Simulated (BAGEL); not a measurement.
**CH5FGeO (SMILES [CH3][GeH]([OH])[F]): HF/cc-pVDZ (density fitting with cc-pvqz-jkfit)**

Aim: the vertical ionisation energy of CH5FGeO at HF/cc-pVDZ (density fitting with cc-pvqz-jkfit), from 2 runs. 

Program for the calculation: BAGEL 1.2.2.

2 further runs of the same task are left out: 1 that didn't finish, 1 set aside as unsound or not needed.

## (1) The system as given

The species is CH5FGeO (9 atoms), meant as a singlet with charge 0. SMILES: `[CH3][GeH]([OH])[F]`. The coordinates come from a PBE0-D4/def2-TZVP relaxation. This is one conformer, not always the lowest.

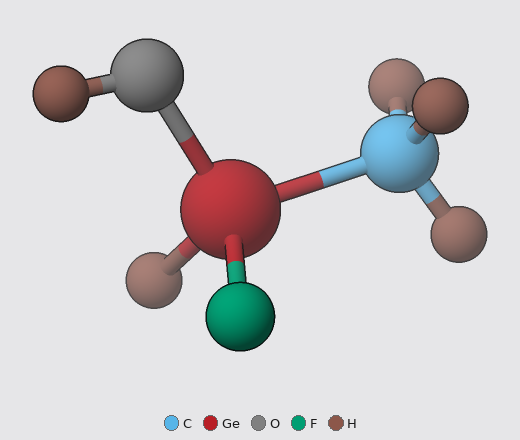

The structure, seen from a chosen angle (carbon blue, germanium red, oxygen grey, fluorine teal, hydrogen brown).

## (2) A single-point energy at HF/cc-pVDZ (density fitting with cc-pvqz-jkfit)

The input, calc.json:

```json
{ "bagel" : [

{
  "title" : "molecule",
  "basis" : "cc-pvdz.json",
  "df_basis" : "cc-pvqz-jkfit",
  "angstrom" : true,
  "geometry" : [
    { "atom" : "C", "xyz" : [   -0.669000,    0.976900,   -0.584200 ] },
    { "atom" : "Ge", "xyz" : [    0.088300,   -0.643700,    0.121500 ] },
    { "atom" : "O", "xyz" : [    1.270000,   -0.170700,    1.345500 ] },
    { "atom" : "F", "xyz" : [    0.974400,   -1.438600,   -1.153800 ] },
    { "atom" : "H", "xyz" : [    0.138900,    1.624900,   -0.924600 ] },
    { "atom" : "H", "xyz" : [   -1.237900,    1.493500,    0.189700 ] },
    { "atom" : "H", "xyz" : [   -1.327100,    0.751300,   -1.423500 ] },
    { "atom" : "H", "xyz" : [   -0.865500,   -1.725100,    0.656800 ] },
    { "atom" : "H", "xyz" : [    1.716500,   -0.914700,    1.755500 ] }
  ]
},
{ "title" : "hf", "charge" : 0 },
{ "title" : "print", "file" : "orbitals.molden", "orbitals" : true }

]}
```

The basis set cc-pVDZ is read from a file made from the Basis Set Exchange's data (not shown).

Launch:

```sh
$ BAGEL_NUM_THREADS=1 BAGEL calc.json > calc.out
```

The program printed:

```text
* using 1 threads per process

  ===============================================================
  ===============================================================

  *** Geometry ***

  { "atom" : "C", "xyz" : [     -1.264227,      1.846073,     -1.103978 ] },
  { "atom" : "Ge", "xyz" : [      0.166863,     -1.216417,      0.229602 ] },
  { "atom" : "O", "xyz" : [      2.399952,     -0.322576,      2.542627 ] },
  { "atom" : "F", "xyz" : [      1.841349,     -2.718560,     -2.180366 ] },
  { "atom" : "H", "xyz" : [      0.262483,      3.070616,     -1.747241 ] },
  { "atom" : "H", "xyz" : [     -2.339292,      2.822306,      0.358481 ] },
  { "atom" : "H", "xyz" : [     -2.507856,      1.419751,     -2.690025 ] },
  { "atom" : "H", "xyz" : [     -1.635558,     -3.259967,      1.241172 ] },
  { "atom" : "H", "xyz" : [      3.243715,     -1.728532,      3.317414 ] },

  Number of auxiliary basis functions:      791

  Since a DF basis is specified, we compute 2- and 3-index integrals:
    o Being stored without compression. Storage requirement is 0.056 GB

  Number of basis functions:       94
  Number of electrons      :       60

    * METHOD: MOLECULE                             0.63

  *** RHF ***

  === Nuclear Repulsion ===
   316.9900084177

      * DIIS with orbital gradients will be used.

  === RHF iteration (cc-pvdz.json) ===
      0      -2290.16810337          0.01757090           0.15
      1      -2290.37196002          0.01157532           0.13
      2      -2290.49247872          0.00132677           0.13
      3      -2290.49417734          0.00049558           0.13
      4      -2290.49438413          0.00007903           0.13
      5      -2290.49439119          0.00002336           0.13
      6      -2290.49439181          0.00001268           0.13
      7      -2290.49439203          0.00000219           0.13
      8      -2290.49439204          0.00000091           0.16
      9      -2290.49439204          0.00000026           0.13
     10      -2290.49439204          0.00000009           0.13
     11      -2290.49439204          0.00000003           0.12
     12      -2290.49439204          0.00000001           0.12
    * SCF iteration converged.

    * Permanent dipole moment:
           (    0.713854,    -0.086787,    -0.455114) a.u.

    * METHOD: HF                                   1.98

    * METHOD: PRINT                                0.01

  ===============================================================
```

It took 2.9 s on 1 thread of Intel Xeon 6975P-C (Granite Rapids), shared host; peak memory 0.21 GiB.

## (3) The doublet cation

The input, hf.json:

```json
{ "bagel": [

{
  "title": "molecule",
  "basis": "cc-pvdz.json",
  "df_basis": "cc-pvqz-jkfit",
  "angstrom": "true",
  "geometry": [
    { "atom": "C", "xyz": [   -0.669000,    0.976900,   -0.584200 ] },
    { "atom": "Ge", "xyz": [    0.088300,   -0.643700,    0.121500 ] },
    { "atom": "O", "xyz": [    1.270000,   -0.170700,    1.345500 ] },
    { "atom": "F", "xyz": [    0.974400,   -1.438600,   -1.153800 ] },
    { "atom": "H", "xyz": [    0.138900,    1.624900,   -0.924600 ] },
    { "atom": "H", "xyz": [   -1.237900,    1.493500,    0.189700 ] },
    { "atom": "H", "xyz": [   -1.327100,    0.751300,   -1.423500 ] },
    { "atom": "H", "xyz": [   -0.865500,   -1.725100,    0.656800 ] },
    { "atom": "H", "xyz": [    1.716500,   -0.914700,    1.755500 ] }
  ]
},
{
  "title": "uhf",
  "charge": 1,
  "nopen": 1
},
{
  "title": "print",
  "file": "orbitals.molden",
  "orbitals": "true"
}

]}
```

The basis set cc-pVDZ is read from a file made from the Basis Set Exchange's data (not shown).

Launch:

```sh
$ BAGEL_NUM_THREADS=1 BAGEL hf.json > hf.out
```

The program printed:

```text
* using 1 threads per process

  ===============================================================
  ===============================================================

  *** Geometry ***

  { "atom" : "C", "xyz" : [     -1.264227,      1.846073,     -1.103978 ] },
  { "atom" : "Ge", "xyz" : [      0.166863,     -1.216417,      0.229602 ] },
  { "atom" : "O", "xyz" : [      2.399952,     -0.322576,      2.542627 ] },
  { "atom" : "F", "xyz" : [      1.841349,     -2.718560,     -2.180366 ] },
  { "atom" : "H", "xyz" : [      0.262483,      3.070616,     -1.747241 ] },
  { "atom" : "H", "xyz" : [     -2.339292,      2.822306,      0.358481 ] },
  { "atom" : "H", "xyz" : [     -2.507856,      1.419751,     -2.690025 ] },
  { "atom" : "H", "xyz" : [     -1.635558,     -3.259967,      1.241172 ] },
  { "atom" : "H", "xyz" : [      3.243715,     -1.728532,      3.317414 ] },

  Number of auxiliary basis functions:      791

  Since a DF basis is specified, we compute 2- and 3-index integrals:
    o Being stored without compression. Storage requirement is 0.056 GB

  Number of basis functions:       94
  Number of electrons      :       60

    * METHOD: MOLECULE                             0.53

  *** Open-shell HF ***

  === Nuclear Repulsion ===
   316.9900084177

      * DIIS with orbital gradients will be used.

  === UHF iteration (cc-pvdz.json) ===
      0      -2289.72416436          0.03491626           0.30
      1      -2289.89617422          0.02864829           0.28
      2      -2289.98201903          0.01976178           0.27
      3      -2290.07787246          0.00144108           0.28
      4      -2290.07966660          0.00097791           0.29
      5      -2290.08052390          0.00063433           0.28
      6      -2290.08126847          0.00052420           0.28
      7      -2290.08203078          0.00038804           0.28
      8      -2290.08269366          0.00026027           0.27
      9      -2290.08295738          0.00021157           0.28
     10      -2290.08312392          0.00014059           0.26
     11      -2290.08320462          0.00012591           0.27
     12      -2290.08323168          0.00004743           0.27
     13      -2290.08323792          0.00002510           0.27
     14      -2290.08323958          0.00001683           0.28
     15      -2290.08324039          0.00001025           0.27
     16      -2290.08324071          0.00000532           0.27
     17      -2290.08324073          0.00000349           0.27
     18      -2290.08324076          0.00000272           0.28
     19      -2290.08324080          0.00000200           0.28
     20      -2290.08324082          0.00000121           0.28
     21      -2290.08324082          0.00000064           0.29
     22      -2290.08324082          0.00000039           0.28
     23      -2290.08324082          0.00000023           0.28
     24      -2290.08324082          0.00000017           0.28
     25      -2290.08324082          0.00000011           0.28
     26      -2290.08324082          0.00000008           0.27
     27      -2290.08324082          0.00000006           0.27
     28      -2290.08324082          0.00000004           0.27
     29      -2290.08324082          0.00000002           0.27
     30      -2290.08324082          0.00000002           0.27
     31      -2290.08324082          0.00000001           0.28
    * SCF iteration converged.

    * S^2 (UHF) is 0.7836

    * Permanent dipole moment:
           (    1.826145,    -0.995921,    -0.177234) a.u.

    * METHOD: UHF                                  9.09

    * METHOD: PRINT                                0.01

  ===============================================================
```

Wall time 9.9 s (1 thread of Intel Xeon 6975P-C (Granite Rapids), shared host); peak memory 0.21 GiB.

## (4) What came out

Level: HF/cc-pVDZ (density fitting with cc-pvqz-jkfit).

| quantity | value |
| --- | --- |
| singlet CH5FGeO: total energy | -2290.49439 Eh |
| singlet CH5FGeO: dipole moment | 2.16 D |
| singlet CH5FGeO: HOMO energy | -12.40 eV |
| singlet CH5FGeO: LUMO energy | 4.57 eV |
| singlet CH5FGeO: HOMO–LUMO gap | 16.97 eV |
| doublet cation: total energy | -2290.08324 Eh |
| doublet cation: ⟨S²⟩ | 0.784 |
| vertical ionisation energy (to the doublet cation) | 11.188 eV |

In words: Removing an electron at fixed nuclei costs 11.19 eV (1079 kJ/mol). −ε(HOMO) before ionisation, 12.40 eV, is 1.21 eV above this ionisation energy.
